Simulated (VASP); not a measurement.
# 2H-MoTe2 monolayer and its bilayer

Aim: relax 2H-MoTe2 monolayer, place its levels against the vacuum, then find how two sheets stack and bind.

Calculated with VASP 6.6.1; r2SCAN with rVV10, no spin polarisation; plane waves and PAW (Mo, Te).

### Step 1. Set-up

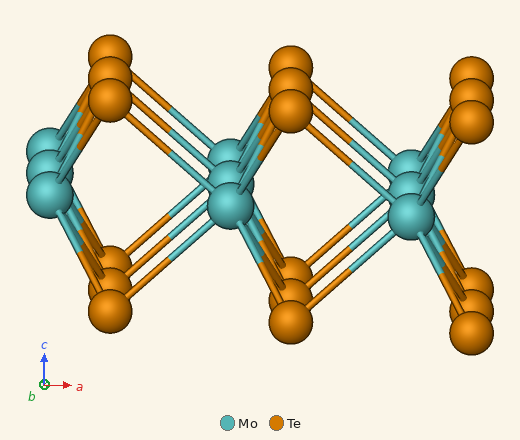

Start, viewed nearly edge on; molybdenum teal, tellurium orange. 3×3×1 cells are drawn.

The cell holds 3 atoms: 1 Mo and 2 Te. Its edges and angles: a = 3.550 Å, b = 3.550 Å, c = 22.000 Å, α = 90.0°, β = 90.0°, γ = 120.0°. Vacuum lies along c.

As a file:

```cif
data_structure
_symmetry_space_group_name_H-M 'P 1'
_symmetry_Int_Tables_number 1
_cell_length_a 3.5500
_cell_length_b 3.5500
_cell_length_c 22.0000
_cell_angle_alpha 90.000
_cell_angle_beta 90.000
_cell_angle_gamma 120.000
_cell_volume 240.11
loop_
_atom_site_label
_atom_site_type_symbol
_atom_site_fract_x
_atom_site_fract_y
_atom_site_fract_z
_atom_site_occupancy
Mo1 Mo 0.33333 0.66667 0.50000 1
Te2 Te 0.66667 0.33333 0.41795 1
Te3 Te 0.66667 0.33333 0.58205 1
```

### Step 2. Relaxing the monolayer

The sheet's cell relaxes in its plane with the atoms, while the vacuum is kept.

Input file INCAR:

```
SYSTEM = Te2Mo
PREC = Normal
ENCUT = 350
EDIFF = 1E-06
NELM = 120
ISMEAR = 0
SIGMA = 0.03
LREAL = .FALSE.
ALGO = Normal
METAGGA = R2SCAN
LUSE_VDW = .TRUE.
IVDW_NL = 2
BPARAM = 11.95
CPARAM = 0.0093
LASPH = .TRUE.
NBANDS = 15
LORBIT = 11
LWAVE = .FALSE.
LCHARG = .FALSE.
KPAR = 4
IBRION = 2
NSW = 50
ISIF = 3
EDIFFG = -0.015
POTIM = 0.4
IDIPOL = 3
LDIPOL = .TRUE.
DIPOL = 0.5 0.5 0.5
LATTICE_CONSTRAINTS = .TRUE. .TRUE. .FALSE.
```

Input file POSCAR:

```
Te2Mo
1.0
    3.5500000000      0.0000000000      0.0000000000
   -1.7750000000      3.0743901834      0.0000000000
    0.0000000000      0.0000000000     22.0000000000
Mo Te
1 2
Direct
    0.3333333333      0.6666666667      0.5000000000
    0.6666666667      0.3333333333      0.4179545455
    0.6666666667      0.3333333333      0.5820454545
```

Input file KPOINTS:

```
Automatic mesh
0
Gamma
12 12 1
0 0 0
```

The projector-augmented-wave data sets are Mo and Te (PBE family, release 64).

Launch:

```
mpirun -np 4 vasp_std
```

The program printed:

```text
[banner, memory and clock lines left out]
running    4 mpi-ranks, on    1 nodes
 distrk:  each k-point on    1 cores,    4 groups
 distr:  one band on    1 cores,    1 groups

 POSCAR found type information on POSCAR MoTe
 POSCAR found :  2 types and       3 ions
|                                                                             |
|               ----> ADVICE to this user running VASP <----                  |
|                                                                             |
|     You have switched on vdW-DFT.                                           |
|     This routine was written and supplied by Jiri Klimes. We recommend      |
|     that you carefully read and cite the following publications:            |
|       J. Klimes, D.R. Bowler, A. Michelides                                 |
|          J. Phys.: Cond Matt. 22 022201 (2010)                              |
|       J. Klimes, D.R. Bowler, A. Michelides                                 |
|          Phys. Rev. B. 83, 195131 (2011)                                    |
|     and references therein.                                                 |
|                                                                             |

|                                                                             |
|               ----> ADVICE to this user running VASP <----                  |
|                                                                             |
|     You enforced a specific xc type in the INCAR file but a different       |
|     [... a line on the potential file left out ...]
|     I HOPE YOU KNOW WHAT YOU ARE DOING!                                     |
|                                                                             |

 LDA part: xc-table for (None), standard interpolation
 POSCAR, INCAR and KPOINTS ok, starting setup
 FFT: planning ... GRIDC
 FFT: planning ... GRID_SOFT
 FFT: planning ... GRID
 WAVECAR not read
 entering main loop
       N       E                     dE             d eps       ncg     rms          rms(c)
Total rVV10 correction in eV:      0.6648910    29.8997780
Total rVV10 correction in eV:      0.6648910    29.8997780
Total rVV10 correction in eV:      0.6648910    29.8997780
Total rVV10 correction in eV:      0.6648910    29.8997780
DAV:   1     0.327033621405E+02    0.32703E+02   -0.48177E+03   570   0.642E+02
DAV:   2    -0.705652870101E+02   -0.10327E+03   -0.96087E+02   877   0.133E+02
DAV:   3    -0.796374561617E+02   -0.90722E+01   -0.89490E+01   815   0.485E+01
DAV:   4    -0.798452608100E+02   -0.20780E+00   -0.20755E+00   738   0.927E+00
DAV:   5    -0.798488643976E+02   -0.36036E-02   -0.36035E-02   907   0.109E+00    0.156E+01
Total rVV10 correction in eV:      0.6573008    29.9002202
Total rVV10 correction in eV:      0.6573008    29.9002202
Total rVV10 correction in eV:      0.6573008    29.9002202
Total rVV10 correction in eV:      0.6573008    29.9002202
DAV:   6    -0.774838492084E+02    0.23650E+01   -0.41388E+00   689   0.130E+01    0.820E+00
Total rVV10 correction in eV:      0.6530362    29.9040580
Total rVV10 correction in eV:      0.6530362    29.9040580
Total rVV10 correction in eV:      0.6530362    29.9040580
Total rVV10 correction in eV:      0.6530362    29.9040580
DAV:   7    -0.773542803323E+02    0.12957E+00   -0.32974E+00   696   0.135E+01    0.586E+00
Total rVV10 correction in eV:      0.6521420    29.9037875
Total rVV10 correction in eV:      0.6521420    29.9037875
Total rVV10 correction in eV:      0.6521420    29.9037875
Total rVV10 correction in eV:      0.6521420    29.9037875
DAV:   8    -0.771017533723E+02    0.25253E+00   -0.47590E-01   696   0.548E+00    0.920E-01
Total rVV10 correction in eV:      0.6532903    29.9037486
Total rVV10 correction in eV:      0.6532903    29.9037486
Total rVV10 correction in eV:      0.6532903    29.9037486
Total rVV10 correction in eV:      0.6532903    29.9037486
DAV:   9    -0.771222126654E+02   -0.20459E-01   -0.73989E-02   738   0.170E+00    0.451E-01
Total rVV10 correction in eV:      0.6548635    29.9034271
Total rVV10 correction in eV:      0.6548635    29.9034271
Total rVV10 correction in eV:      0.6548635    29.9034271
Total rVV10 correction in eV:      0.6548635    29.9034271
DAV:  10    -0.771226405307E+02   -0.42787E-03   -0.29248E-03   691   0.427E-01    0.229E-01
Total rVV10 correction in eV:      0.6566366    29.9028956
Total rVV10 correction in eV:      0.6566366    29.9028956
Total rVV10 correction in eV:      0.6566366    29.9028956
Total rVV10 correction in eV:      0.6566366    29.9028956
DAV:  11    -0.771236985683E+02   -0.10580E-02   -0.11995E-03   654   0.245E-01    0.158E-01
Total rVV10 correction in eV:      0.6571167    29.9025139
Total rVV10 correction in eV:      0.6571167    29.9025139
Total rVV10 correction in eV:      0.6571167    29.9025139
Total rVV10 correction in eV:      0.6571167    29.9025139
DAV:  12    -0.771242034023E+02   -0.50483E-03   -0.17850E-04   689   0.893E-02    0.665E-02
Total rVV10 correction in eV:      0.6584730    29.9015434
Total rVV10 correction in eV:      0.6584730    29.9015434
Total rVV10 correction in eV:      0.6584730    29.9015434
Total rVV10 correction in eV:      0.6584730    29.9015434
DAV:  13    -0.771253253681E+02   -0.11220E-02   -0.69900E-04   605   0.161E-01    0.493E-02
Total rVV10 correction in eV:      0.6587637    29.9010984
Total rVV10 correction in eV:      0.6587637    29.9010984
Total rVV10 correction in eV:      0.6587637    29.9010984
Total rVV10 correction in eV:      0.6587637    29.9010984
DAV:  14    -0.771256025938E+02   -0.27723E-03   -0.49815E-05   675   0.466E-02    0.120E-02
Total rVV10 correction in eV:      0.6595052    29.9003698
Total rVV10 correction in eV:      0.6595052    29.9003698
Total rVV10 correction in eV:      0.6595052    29.9003698
Total rVV10 correction in eV:      0.6595052    29.9003698
DAV:  15    -0.771260563556E+02   -0.45376E-03   -0.17032E-04   605   0.822E-02    0.172E-02
Total rVV10 correction in eV:      0.6596718    29.9001347
Total rVV10 correction in eV:      0.6596718    29.9001347
Total rVV10 correction in eV:      0.6596718    29.9001347
Total rVV10 correction in eV:      0.6596718    29.9001347
DAV:  16    -0.771262161731E+02   -0.15982E-03   -0.29465E-05   668   0.319E-02    0.816E-03
Total rVV10 correction in eV:      0.6597883    29.8999211
Total rVV10 correction in eV:      0.6597883    29.8999211
Total rVV10 correction in eV:      0.6597883    29.8999211
Total rVV10 correction in eV:      0.6597883    29.8999211
DAV:  17    -0.771263704688E+02   -0.15430E-03   -0.35250E-05   654   0.281E-02    0.339E-03
Total rVV10 correction in eV:      0.6598005    29.8998098
Total rVV10 correction in eV:      0.6598005    29.8998098
Total rVV10 correction in eV:      0.6598005    29.8998098
Total rVV10 correction in eV:      0.6598005    29.8998098
DAV:  18    -0.771264442560E+02   -0.73787E-04   -0.17246E-05   724   0.183E-02    0.324E-03
Total rVV10 correction in eV:      0.6597995    29.8997881
Total rVV10 correction in eV:      0.6597995    29.8997881
Total rVV10 correction in eV:      0.6597995    29.8997881
Total rVV10 correction in eV:      0.6597995    29.8997881
DAV:  19    -0.771264554623E+02   -0.11206E-04   -0.11510E-06   644   0.714E-03    0.994E-04
Total rVV10 correction in eV:      0.6597971    29.8997814
Total rVV10 correction in eV:      0.6597971    29.8997814
Total rVV10 correction in eV:      0.6597971    29.8997814
Total rVV10 correction in eV:      0.6597971    29.8997814
DAV:  20    -0.771264568799E+02   -0.14177E-05   -0.17813E-07   565   0.367E-03    0.378E-04
Total rVV10 correction in eV:      0.6597952    29.8997783
Total rVV10 correction in eV:      0.6597952    29.8997783
Total rVV10 correction in eV:      0.6597952    29.8997783
Total rVV10 correction in eV:      0.6597952    29.8997783
DAV:  21    -0.771264572111E+02   -0.33119E-06   -0.12308E-07   474   0.342E-03
Total rVV10 correction in eV:      0.6597933    29.8997799
Total rVV10 correction in eV:      0.6597933    29.8997799
Total rVV10 correction in eV:      0.6597933    29.8997799
Total rVV10 correction in eV:      0.6597933    29.8997799
Total rVV10 correction in eV:      0.6597942    29.8997785
Total rVV10 correction in eV:      0.6597942    29.8997785
Total rVV10 correction in eV:      0.6597942    29.8997785
Total rVV10 correction in eV:      0.6597942    29.8997785
   1 F= -.77126457E+02 E0= -.77126457E+02  d E =-.771265E+02
 curvature:   0.00 expect dE= 0.000E+00 dE for cont linesearch  0.000E+00
 trial: gam= 0.00000 g(F)=  0.329E-02 g(S)=  0.674E-02 ort = 0.000E+00 (trialstep = 0.100E+01)
 search vector abs. value=  0.100E-01
 bond charge predicted
       N       E                     dE             d eps       ncg     rms          rms(c)
Total rVV10 correction in eV:      0.6584293    29.8997790
Total rVV10 correction in eV:      0.6584293    29.8997790
Total rVV10 correction in eV:      0.6584293    29.8997790
Total rVV10 correction in eV:      0.6584293    29.8997790
DAV:   1    -0.771326419859E+02   -0.61851E-02   -0.35124E-01   570   0.342E+00    0.856E-01
Total rVV10 correction in eV:      0.6568382    29.8998392
Total rVV10 correction in eV:      0.6568382    29.8998392
Total rVV10 correction in eV:      0.6568382    29.8998392
Total rVV10 correction in eV:      0.6568382    29.8998392
DAV:   2    -0.771307542243E+02    0.18878E-02   -0.11919E-02   605   0.649E-01    0.427E-01
Total rVV10 correction in eV:      0.6553484    29.8998490
Total rVV10 correction in eV:      0.6553484    29.8998490
Total rVV10 correction in eV:      0.6553484    29.8998490
Total rVV10 correction in eV:      0.6553484    29.8998490
DAV:   3    -0.771294108854E+02    0.13433E-02   -0.25446E-03   633   0.268E-01    0.991E-02
Total rVV10 correction in eV:      0.6550698    29.8998039
Total rVV10 correction in eV:      0.6550698    29.8998039
Total rVV10 correction in eV:      0.6550698    29.8998039
Total rVV10 correction in eV:      0.6550698    29.8998039
DAV:   4    -0.771293809037E+02    0.29982E-04   -0.43292E-04   633   0.149E-01    0.539E-02
Total rVV10 correction in eV:      0.6550331    29.8998215
Total rVV10 correction in eV:      0.6550331    29.8998215
Total rVV10 correction in eV:      0.6550331    29.8998215
Total rVV10 correction in eV:      0.6550331    29.8998215
DAV:   5    -0.771293705877E+02    0.10316E-04   -0.12407E-04   633   0.873E-02    0.515E-02
Total rVV10 correction in eV:      0.6548741    29.8998003
Total rVV10 correction in eV:      0.6548741    29.8998003
Total rVV10 correction in eV:      0.6548741    29.8998003
Total rVV10 correction in eV:      0.6548741    29.8998003
DAV:   6    -0.771293792927E+02   -0.87049E-05   -0.62611E-05   634   0.520E-02    0.135E-02
Total rVV10 correction in eV:      0.6548539    29.8997995
Total rVV10 correction in eV:      0.6548539    29.8997995
Total rVV10 correction in eV:      0.6548539    29.8997995
Total rVV10 correction in eV:      0.6548539    29.8997995
DAV:   7    -0.771293802122E+02   -0.91959E-06   -0.68023E-06   691   0.179E-02
Total rVV10 correction in eV:      0.6548547    29.8997783
Total rVV10 correction in eV:      0.6548547    29.8997783
Total rVV10 correction in eV:      0.6548547    29.8997783
Total rVV10 correction in eV:      0.6548547    29.8997783
Total rVV10 correction in eV:      0.6548506    29.8997983
Total rVV10 correction in eV:      0.6548506    29.8997983
Total rVV10 correction in eV:      0.6548506    29.8997983
Total rVV10 correction in eV:      0.6548506    29.8997983
   2 F= -.77129380E+02 E0= -.77129380E+02  d E =-.292300E-02
[...]
3 F= -.77130038E+02 E0= -.77130038E+02  d E =-.358120E-02
[...]
4 F= -.77130033E+02 E0= -.77130033E+02  d E =-.357574E-02
[...]
5 F= -.77130199E+02 E0= -.77130199E+02  d E =-.166140E-03
 trial-energy change:   -0.000166  1 .order   -0.000173   -0.000221   -0.000125
 step:   2.1652(harm=  2.1652)  dis= 0.00418  next Energy=   -77.130288 (dE=-0.255E-03)
 bond charge predicted
       N       E                     dE             d eps       ncg     rms          rms(c)
Total rVV10 correction in eV:      0.6568820    29.8997776
Total rVV10 correction in eV:      0.6568820    29.8997776
Total rVV10 correction in eV:      0.6568820    29.8997776
Total rVV10 correction in eV:      0.6568820    29.8997776
DAV:   1    -0.771303265747E+02   -0.12683E-03   -0.75282E-03   577   0.498E-01    0.503E-02
Total rVV10 correction in eV:      0.6570558    29.8997807
Total rVV10 correction in eV:      0.6570558    29.8997807
Total rVV10 correction in eV:      0.6570558    29.8997807
Total rVV10 correction in eV:      0.6570558    29.8997807
DAV:   2    -0.771303240163E+02    0.25583E-05   -0.36549E-04   570   0.132E-01    0.366E-02
Total rVV10 correction in eV:      0.6571231    29.8997783
Total rVV10 correction in eV:      0.6571231    29.8997783
Total rVV10 correction in eV:      0.6571231    29.8997783
Total rVV10 correction in eV:      0.6571231    29.8997783
DAV:   3    -0.771303114070E+02    0.12609E-04   -0.32009E-05   682   0.435E-02    0.188E-02
Total rVV10 correction in eV:      0.6572200    29.8997776
Total rVV10 correction in eV:      0.6572200    29.8997776
Total rVV10 correction in eV:      0.6572200    29.8997776
Total rVV10 correction in eV:      0.6572200    29.8997776
DAV:   4    -0.771303032304E+02    0.81766E-05   -0.25974E-05   570   0.329E-02    0.142E-02
Total rVV10 correction in eV:      0.6572367    29.8997774
Total rVV10 correction in eV:      0.6572367    29.8997774
Total rVV10 correction in eV:      0.6572367    29.8997774
Total rVV10 correction in eV:      0.6572367    29.8997774
DAV:   5    -0.771303018007E+02    0.14297E-05   -0.19328E-06   446   0.114E-02    0.884E-03
Total rVV10 correction in eV:      0.6572575    29.8997778
Total rVV10 correction in eV:      0.6572575    29.8997778
Total rVV10 correction in eV:      0.6572575    29.8997778
Total rVV10 correction in eV:      0.6572575    29.8997778
DAV:   6    -0.771303012797E+02    0.52098E-06   -0.23769E-06   570   0.934E-03
Total rVV10 correction in eV:      0.6572388    29.8997785
Total rVV10 correction in eV:      0.6572388    29.8997785
Total rVV10 correction in eV:      0.6572388    29.8997785
Total rVV10 correction in eV:      0.6572388    29.8997785
Total rVV10 correction in eV:      0.6572503    29.8997783
Total rVV10 correction in eV:      0.6572503    29.8997783
Total rVV10 correction in eV:      0.6572503    29.8997783
Total rVV10 correction in eV:      0.6572503    29.8997783
   6 F= -.77130301E+02 E0= -.77130301E+02  d E =-.268325E-03
 curvature:  -1.10 expect dE=-0.639E-05 dE for cont linesearch -0.235E-05
 trial: gam=-0.05571 g(F)=  0.465E-05 g(S)=  0.115E-05 ort = 0.226E-04 (trialstep = 0.118E+01)
 search vector abs. value=  0.402E-05
 reached required accuracy - stopping structural energy minimisation
```

Wall time 4.4 min (4 MPI ranks of AMD EPYC 7R43, shared host); peak memory 1.1 GiB; 18 min of CPU time.

Lines that name or quote the potential files are left out of all logs, and their timing lines are given in words.

(Continued in part 2 of 8.)

[Lines on the potential files, build, host, timing and source positions are cut from VASP's logs without a mark.]

[Logs are printed without paths, hosts, clocks, repeated set-up lines and the standing remarks that a program may print on its own settings, such as how far it seeks lower states.]

[Hosts, paths, dates, database ids (printed as entryN), source tags and the programs' standing remarks are cut or masked in the printed files.]

[Runs that stopped without an error message from VASP are left out.]

[In band tables of VASP the shares of atoms and orbitals are scaled to a sum of 1 inside the atoms' spheres.]
